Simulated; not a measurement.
# Phonons of TiO2 (Rutile, P4_2/mnm) against volume, part 2 of 3

Wanted: Grüneisen parameters and pressure coefficients of the modes of TiO2 (Rutile, P4_2/mnm).

DFT LDA, scalar-relativistic, plane waves, PAW; PAW set soft_1.

So far. Step 3 (Tight relaxation): The largest force component left is 0.0098 meV/Å and the pressure is -0.005 GPa, within the tolerances set. The cell now holds 10.06 Å³/atom.

## 4. Zone-centre response at rest

The modes at rest are the reference of the series, and the response to a field gives the dielectric tensor and the Born charges.

The input, input.yaml:

```yaml
crystal:
  lattice:
    - [4.5489690115, 0.0, 0.0]
    - [0.0, 4.5489690115, 0.0]
    - [0.0, 0.0, 2.917444043]
  atoms:
    - { symbol: O, position: [0.30394424, 0.30394424, 0.0] }
    - { symbol: O, position: [0.19605576, 0.80394424, 0.5] }
    - { symbol: O, position: [0.69605576, 0.69605576, 0.0] }
    - { symbol: O, position: [0.80394424, 0.19605576, 0.5] }
    - { symbol: Ti, position: [0.0, 0.0, 0.0] }
    - { symbol: Ti, position: [0.5, 0.5, 0.5] }
kpoints:
  mp_grid: { grid: [8, 8, 12] }
hamiltonian:
  xc: lda
  pseudopotentials: { kind: paw, paw: { folder: soft_1 }, xc_functional: pbe }
scf:
  occupations: { method: fixed }
output:
  eigenvalues: true
phonons:
  method: dfpt
  dielectric: true
  rigid_motions: translations
  raman: true
```

Launch:

```sh
> dft run input.yaml --threads 8 --pin off --max-ram 16384MiB --backend cpu --events-out ev --progress --plain --runs-dir out
```

Numbers of over 12 decimals in the logs are rounded to 6 here.

Log:

```text
[...]
Crystal: 6 atoms, lattice volume = 60.371 Å³
Basis set: ecut = 420 eV, 1161 PW (Γ), exchange–correlation on 64×64×40 points (8 copies of the dense FFT grid, shifted against one another)
Bands: 30, of which v1, the nominal top of the filled ones, is band 24 counted from 1 (23 counted from 0)
Symmetry: 16 space group operations
k-points: 388 of 768 (irreducible under 1 space group operation, time reversal used)
[...]
SCF iter   1: F=—  HF=-7130.752962 eV  |F-HF|=—  |Δ(HF+E_count)|=         —  Δρ=5.75e-2  dr2=1.86e0  ethr=3.10e-3  ⟨swp⟩=3.9  Hψ=37106  notcnv=0  defer=783
[...]
SCF iter  10: F=-7130.418391 eV  HF=-7130.418391 eV  |F-HF|=2.18e-11  |Δ(HF+E_count)|=  1.43e-10  Δρ=2.43e-7  dr2=3.02e-11  ethr=1.00e-12  ⟨swp⟩=10.9  Hψ=64398  notcnv=0
SCF 1 converged in 10 iterations: F = -7130.418391 eV  dr2 = 3.02e-11
[...]
DFPT response loops at Γ: preconditioner auto → Resta (q_TF=auto, 2.626 Å⁻¹)  ε∞=5.7 (no band partly filled); β = 1.00, the filter's whole step (`scf.mixing.beta` (0.50) is not read by the response loops at its default; to damp them type it under 1.00, their step now; it binds the ground state too); Broyden in place of MSR1
── the response to a field inside a basis, on 10×10×16 k-points: an SCF that follows is theirs, and a resumed run solves both again ──
Bands: 25, of which v1, the nominal top of the filled ones, is band 24 counted from 1 (23 counted from 0)
k-points: 120 of 1600
[...]
Eigensolver: Dense (120 Hₖ)
SCF iter   1: F=—  HF=-7130.410888 eV  |F-HF|=—  |Δ(HF+E_count)|=         —  Δρ=4.71e-4  dr2=2.59e-5  ethr=1.00e-1
[...]
SCF iter   7: F=-7130.410879 eV  HF=-7130.410879 eV  |F-HF|=4.55e-12  |Δ(HF+E_count)|=  2.91e-11  Δρ=1.53e-7  dr2=1.72e-11  ethr=1.11e-12
SCF 1 converged in 7 iterations: F = -7130.410879 eV  dr2 = 1.72e-11
[...]
SCF converged after 10 iterations
Free energy (F): -7130.418391 eV
[...]
Internal energy: -7130.418391 eV  (E = F + TS)
E sigma→0 (E₀):  -7130.418391 eV
Fermi energy:    9.183802 eV
[...]
--- Band table (eV; the first three rows and the last of 388) ---
  k-point 0: bands = [... 20 lower, 8.5053, 8.7254, 8.7254, 9.1838, 11.0457, 11.3268, 11.6316, 11.7470, ... 2 higher]
  k-point 1: bands = [... 20 lower, 8.1768, 8.5736, 8.5736, 9.1502, 11.2534, 11.4124, 11.5778, 11.8451, ... 2 higher]
  k-point 2: bands = [... 20 lower, 7.4488, 8.1736, 8.1736, 9.0097, 11.4722, 11.5947, 11.6754, 12.0969, ... 2 higher]
  k-point 387: bands = [... 20 lower, 7.8082, 7.8082, 8.5105, 8.5105, 11.8373, 11.8373, 12.4617, 12.4617, ... 2 higher]
--- Phonons (Γ-DFPT): 4 representative perturbations + reference, on 388 of 768 k-points (Σ response iterations 13) ---
  k mesh reduced under 1 symmetry operation, with k and −k counted as one. Each operation leaves every solved perturbation unchanged. A smaller set is not considered because the run solves the response to a homogeneous field
  ASR residual: 9.472e-5 → 0.000e0 eV/Å²; symmetrization residual: 6.709e-6 eV/Å²
  ASR residual per site (eV/Å²): 9.47e-5 9.47e-5 9.47e-5 9.47e-5 5.47e-5 5.47e-5
  Γ frequencies (cm⁻¹): 0.00 0.00 0.00 96.06 121.42 128.91 128.91 136.90 381.28 381.28 390.22 419.29 463.70 463.70 486.49 486.49 610.13 817.90
  ε∞ (high-frequency dielectric tensor):
        7.476980     0.000000     0.000000
        0.000000     7.476980     0.000000
        0.000000     0.000000     8.833809
  ε⁰ (static dielectric tensor: ions relaxed, cell fixed):
      198.329330    -0.000000    -0.000000
       -0.000000   198.329330    -0.000000
       -0.000000    -0.000000   346.000974
  ε⁰ − ε∞ (ionic part):
      190.852350    -0.000000    -0.000000
       -0.000000   190.852350    -0.000000
       -0.000000    -0.000000   337.167165
  softest optical mode at Γ: 96.06 cm⁻¹; the repairs (sum rule, projections) moved no ω² at Γ by more than (2.00 cm⁻¹)²
  Born effective charges Z* (e; rows j = field, columns β = displacement):
    site 0:
        -3.16063   -1.80058    0.00000
        -1.80058   -3.16063    0.00000
         0.00000    0.00000   -3.82349
    site 1:
        -3.16063    1.80058    0.00000
         1.80058   -3.16063    0.00000
         0.00000    0.00000   -3.82349
    site 2:
        -3.16063   -1.80058    0.00000
        -1.80058   -3.16063    0.00000
         0.00000    0.00000   -3.82349
    site 3:
        -3.16063    1.80058    0.00000
         1.80058   -3.16063    0.00000
         0.00000    0.00000   -3.82349
    site 4:
         6.32127    1.00258    0.00000
         1.00258    6.32127    0.00000
         0.00000    0.00000    7.64698
    site 5:
         6.32127   -1.00258    0.00000
        -1.00258    6.32127    0.00000
         0.00000    0.00000    7.64698
  Z* charge neutrality: 2.423e-3 e pre-enforcement
  solved inside a basis spanned on kpoints, on 10×10×16 k-points: ε∞ is read to err by 2.5e-2, Z* by 2.5e-2 e (field_mesh: kpoints solves on kpoints); Z* is corrected for what the basis lacks
  Raman tensors (in the event stream and the table raman_tensors.tsv): an entry may err by 9.0e-3 Å², one of the second-order susceptibility by 8.3e-19 pm/V (basis, points and sum rule); their sum over the sites missed zero by 5.329e-15 Å² ahead of its enforcement
  optical modes at Γ without the LO–TO term, one row a degenerate level:
      ω (cm⁻¹)  modes    IR ((D/Å)²/amu)  static Raman (Å⁴/amu)  depolarisation
         96.06      1             0.0000                 0.0000               —
        121.42      1           140.6919                 0.0000               —
        128.91      2           174.8617                 0.0000               —
        136.90      1             0.0000                 0.2593           0.750
        381.28      2            15.6357                 0.0000               —
        390.22      1             0.0000                 0.0000               —
        419.29      1             0.0000                 0.0000               —
        463.70      2             0.0000               582.1775           0.750
        486.49      2            41.1187                 0.0000               —
        610.13      1             0.0000              1462.8655           0.335
        817.90      1             0.0000                 3.2007           0.750
  optical modes at Γ + LO–TO along q̂ = [1.0000, 0.0000, 0.0000]:
      ω (cm⁻¹)  modes    IR ((D/Å)²/amu)  static Raman (Å⁴/amu)  depolarisation
         96.06      1             0.0000                 0.0000               —
        121.42      1           140.6919                 0.0000               —
        128.91      1            87.4309                 0.0000               —
        136.90      1             0.0000                 0.2593           0.750
        354.89      1             1.5081                 0.0000               —
        381.28      1             7.8179                 0.0000               —
        390.22      1             0.0000                 0.0000               —
        419.29      1             0.0000                 0.0000               —
        437.79      1             2.6901                 0.0000               —
        463.70      2             0.0000               582.1775           0.750
        486.49      1            20.5593                 0.0000               —
        610.13      1             0.0000              1462.8655           0.335
        792.63      1           111.6099                 0.0000               —
        817.90      1             0.0000                 3.2007           0.750
  optical modes at Γ + LO–TO along q̂ = [0.0000, 1.0000, 0.0000]:
      ω (cm⁻¹)  modes    IR ((D/Å)²/amu)  static Raman (Å⁴/amu)  depolarisation
         96.06      1             0.0000                 0.0000               —
        121.42      1           140.6919                 0.0000               —
        128.91      1            87.4309                 0.0000               —
        136.90      1             0.0000                 0.2593           0.750
        354.89      1             1.5081                 0.0000               —
        381.28      1             7.8179                 0.0000               —
        390.22      1             0.0000                 0.0000               —
        419.29      1             0.0000                 0.0000               —
        437.79      1             2.6901                 0.0000               —
        463.70      2             0.0000               582.1775           0.750
        486.49      1            20.5593                 0.0000               —
        610.13      1             0.0000              1462.8655           0.335
        792.63      1           111.6099                 0.0000               —
        817.90      1             0.0000                 3.2007           0.750
  optical modes at Γ + LO–TO along q̂ = [0.0000, 0.0000, 1.0000]:
      ω (cm⁻¹)  modes    IR ((D/Å)²/amu)  static Raman (Å⁴/amu)  depolarisation
         96.06      1             0.0000                 0.0000               —
        128.91      2           174.8617                 0.0000               —
        136.90      1             0.0000                 0.2593           0.750
        381.28      2            15.6357                 0.0000               —
        390.22      1             0.0000                 0.0000               —
        419.29      1             0.0000                 0.0000               —
        463.70      2             0.0000               582.1775           0.750
        486.49      2            41.1187                 0.0000               —
        610.13      1             0.0000              1462.8655           0.335
        759.88      1           140.6919                 0.0000               —
        817.90      1             0.0000                 3.2007           0.750
```

The job ended after 8.2 min (8 threads of Arm Neoverse N1, shared host; peak memory 3.2 GiB; 63 min of CPU time).

Numbers from this step:

```
sum-rule residual before enforcement                    : 9.47e-5 eV/Å²
miss of the charge sum rule                             : 0.002423 e
estimated error of the dielectric tensor                : 0.02496
estimated error of the Born charges                     : 0.02452 e
point group                                             : 4/mmm
highest optical mode at the zone centre (no LO-TO term) : 817.9 cm⁻¹
lowest optical zone-centre mode                         : 96.06 cm⁻¹
mean high-frequency dielectric constant                 : 7.929
largest Born charge (third of the trace)                : 6.763 e
mean static dielectric constant                         : 247.6
top of the zone-centre spectrum with the field          : 817.9 cm⁻¹
```

Without the LO-TO term. Patterns of degenerate modes are one choice out of their space. The modes at Γ (shares of kinetic energy by element, %):

```tsv
mode	frequency (cm⁻¹)	symmetry	O %	Ti %
1	0.0	acoustic	40	60
2	0.0	acoustic	40	60
3	0.0	acoustic	40	60
4	96.1	B1u	1	99
5	121.4	A2u	60	40
6	128.9	Eu	57	43
7	128.9	Eu	57	43
8	136.9	B1g	100	0
9	381.3	Eu	51	49
10	381.3	Eu	51	49
11	390.2	B1u	99	1
12	419.3	A2g	100	0
13	463.7	Eg	100	0
14	463.7	Eg	100	0
15	486.5	Eu	52	48
16	486.5	Eu	52	48
17	610.1	A1g	100	0
18	817.9	B2g	100	0
```

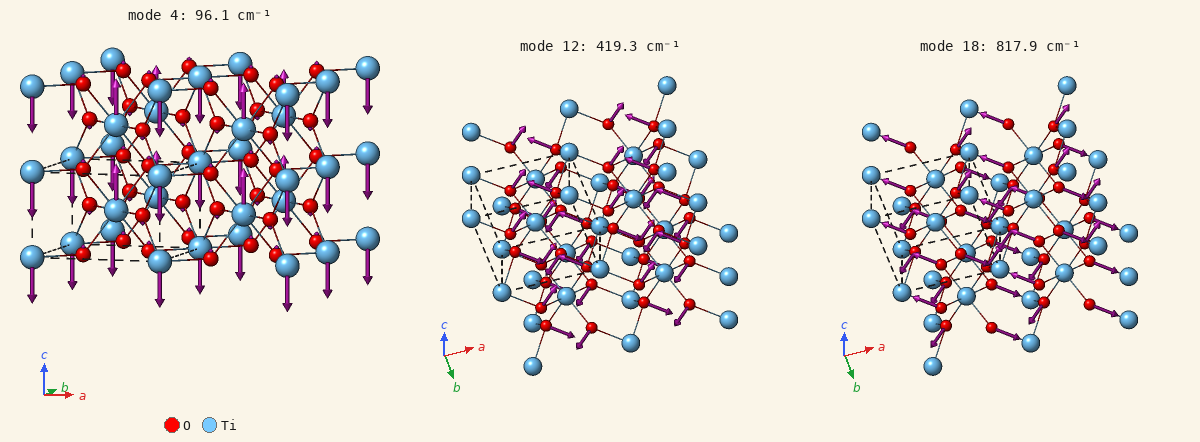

Displacement patterns of modes 4, 12 and 18 at Γ; arrows are exaggerated. 2×2×2 cells are drawn. Some periodic images of atoms are drawn too.

Optical modes at the zone centre, without and with the macroscopic field of the longitudinal modes; each column is sorted by frequency, so a row need not hold one and the same mode. Modes with and without the field, by row:

```tsv
rank among optical modes	no field (cm⁻¹)	q along (1, 0, 0) (cm⁻¹)	q along (0, 0, 1) (cm⁻¹)
1	96.1	96.1	96.1
2	121.4	121.4	128.9
3	128.9	128.9	128.9
4	128.9	136.9	136.9
5	136.9	354.9	381.3
6	381.3	381.3	381.3
7	381.3	390.2	390.2
8	390.2	419.3	419.3
9	419.3	437.8	463.7
10	463.7	463.7	463.7
11	463.7	463.7	486.5
12	486.5	486.5	486.5
13	486.5	610.1	610.1
14	610.1	792.6	759.9
15	817.9	817.9	817.9
```

Born charge (rows field, columns displacement) (e), principal values of the symmetric part by kind of site:

```tsv
atom	atoms with these values	low	middle	high	mean
O1	4	-4.96	-3.82	-1.36	-3.38
Ti5	2	5.32	7.32	7.65	6.76
```

In full for O1:

```
-3.16 -1.80  0.00
-1.80 -3.16  0.00
 0.00  0.00 -3.82
```

High-frequency dielectric tensor:

```
7.48 0.00 0.00
0.00 7.48 0.00
0.00 0.00 8.83
```

Static dielectric tensor (ions relaxed, fixed cell):

```
198.3   0.0   0.0
  0.0 198.3   0.0
  0.0   0.0 346.0
```

Transverse modes. Infrared lines, with heights relative to the strongest:

```tsv
position (cm⁻¹)	label	relative intensity
96	B1u	0.0
121	A2u	80
129	Eu	100
137	B1g	0.0
381	Eu	8.9
390	B1u	0.0
419	A2g	0.0
464	Eg	0.0
486	Eu	24
610	A1g	0.0
818	B2g	0.0
```

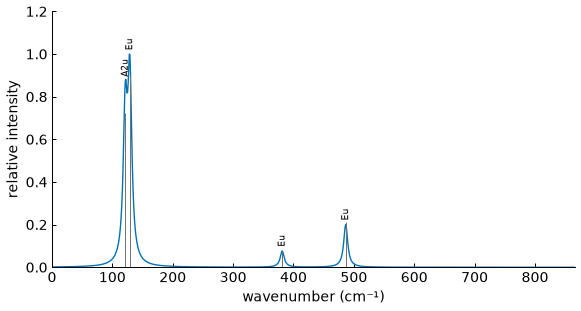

The infrared spectrum, broadened with Lorentzians of width 8 cm⁻¹; bars mark the lines.

Activity x (w_L - w)^4 (n + 1)/w, 532 nm, 300 K; the tensors are static ones, while 532 nm light lies above the computed direct gap, where resonance would change the heights; modes without the macroscopic field alone. Lines of the Raman spectrum (strongest = 100):

```tsv
position (cm⁻¹)	label	relative intensity
96	B1u	0.0
121	A2u	0.0
129	Eu	0.0
137	B1g	0.2
381	Eu	0.0
390	B1u	0.0
419	A2g	0.0
464	Eg	57
486	Eu	0.0
610	A1g	100
818	B2g	0.1
```

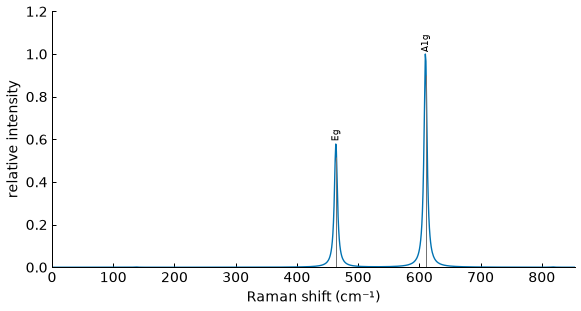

The Raman spectrum, broadened with Lorentzians of width 6 cm⁻¹; bars mark the lines.

Before it was imposed, the acoustic sum rule was missed by 9.5e-5 eV/Å² and the charge sum rule by 0.0024 e. Small misses are needed for a sound result but don't prove that mesh and cutoff are converged. The lowest optical mode is real, 96.1 cm⁻¹.

## 5. A member of the series: 1.06 times the volume at rest

The cell is set to 1.06 times the volume at rest, and shape and atoms relax at that volume.

input.yaml, the sections that differ from step 4:

```yaml
crystal:
  lattice:
    - [4.6524249224, 0.0, 0.0]
    - [0.0, 4.6524249224, 0.0]
    - [0.0, 0.0, 2.9564845232]
  atoms:
    - { symbol: O, position: [0.3054760252, 0.3054760252, 0.0] }
    - { symbol: O, position: [0.1945239748, 0.8054760252, 0.5] }
    - { symbol: O, position: [0.6945239748, 0.6945239748, 0.0] }
    - { symbol: O, position: [0.8054760252, 0.1945239748, 0.5] }
    - { symbol: Ti, position: [0.0, 0.0, 0.0] }
    - { symbol: Ti, position: [0.5, 0.5, 0.5] }
output:
  forces: true
  stress: true
  eigenvalues: true
relax:
  adjacent_minimum: "off"
  f_tol: 0.001
  max_steps: 60
  cell: { stress_tol: 0.01, fix: [volume] }
# kpoints, hamiltonian, scf: as in step 4
# phonons: removed
```

Log:

```text
[...]
Crystal: 6 atoms, lattice volume = 63.993 Å³
Basis set: ecut = 420 eV, 1241 PW (Γ)
Bands: 30, of which v1, the nominal top of the filled ones, is band 24 counted from 1 (23 counted from 0)
Symmetry: 16 space group operations
[...]
k-points: 105 of 768
[...]
cell:  # Å, volume = 63.9933 Å³
    - [4.660536, 0, 0.0]
    - [0, 4.660536, 0.0]
    - [0.0, 0.0, 2.946203]
  atoms:
    - { symbol: O, position: [0.306410, 0.306410, 0.0] }
    - { symbol: O, position: [0.193590, 0.806410, 0.500000] }
    - { symbol: O, position: [0.693590, 0.693590, 0.0] }
    - { symbol: O, position: [0.806410, 0.193590, 0.500000] }
    - { symbol: Ti, position: [0, 0, 0.0] }
    - { symbol: Ti, position: [0.5, 0.5, 0.500000] }
[key lines of the parts left out:]
SCF converged after 6 iterations
Free energy (F): -7130.272506 eV
Fermi energy:    8.220350 eV
P = ⅓ Tr σ = -12.1073 GPa (-121.073 kbar)
```

Run time: 24 s. Hardware: 8 threads; peak memory 0.54 GiB.

Relaxation path:

```tsv
step	energy less that of the first step (eV)	largest force component (eV/Å)	pressure (GPa)	volume (Å³)
1	0.0000	0.0748	-12.70	63.99
2	-0.0010	0.0577	-12.55	63.99
3	-0.0021	0.0093	-12.09	63.99
4	-0.0021	0.0015	-12.12	63.99
5	-0.0022	0.0000	-12.12	63.99
6*	-0.0021	0.0001	-12.12	63.99
7	-0.0021	0.0000	-12.11	63.99
8*	-0.0022	0.0000	-12.11	63.99
```

Relaxation steps marked * repeat the geometry before them on a plane-wave basis chosen anew for their cell, so energy and pressure can jump there.

The run keeps the 16 symmetry operations that it works with, so distortions that break them were not tested.

```tsv
conventional cell, symmetrised	before	after	change
a (Å)	4.652	4.661	+0.2 %
b (Å)	4.652	4.661	+0.2 %
c (Å)	2.956	2.946	-0.3 %
volume (Å³/atom)	10.67	10.67	-0.0 %
```

The relaxed structure:

```cif
data_structure
_symmetry_space_group_name_H-M 'P 1'
_symmetry_Int_Tables_number 1
_cell_length_a 4.6605
_cell_length_b 4.6605
_cell_length_c 2.9462
_cell_angle_alpha 90.000
_cell_angle_beta 90.000
_cell_angle_gamma 90.000
_cell_volume 63.99
loop_
_atom_site_label
_atom_site_type_symbol
_atom_site_fract_x
_atom_site_fract_y
_atom_site_fract_z
_atom_site_occupancy
O1 O 0.30641 0.30641 0.00000 1
O2 O 0.19359 0.80641 0.50000 1
O3 O 0.69359 0.69359 0.00000 1
O4 O 0.80641 0.19359 0.50000 1
Ti5 Ti 0.00000 0.00000 0.00000 1
Ti6 Ti 0.50000 0.50000 0.50000 1
```

Numbers from this step:

```yaml
pressure: -12.11 GPa
gap_on_the_k_mesh: 1.857 eV
volume_per_atom: 10.67 Å³
```

The largest force component left is 0.016 meV/Å, at a pressure of -12.11 GPa.

(Part 2 of 3 ends here.)

[Logs are printed without paths, hosts, clocks, repeated set-up lines and the standing remarks that a program may print on its own settings, such as how far it seeks lower states.]

[Hosts, paths, dates, database ids (printed as entryN), source tags and the programs' standing remarks are cut or masked in the printed files.]
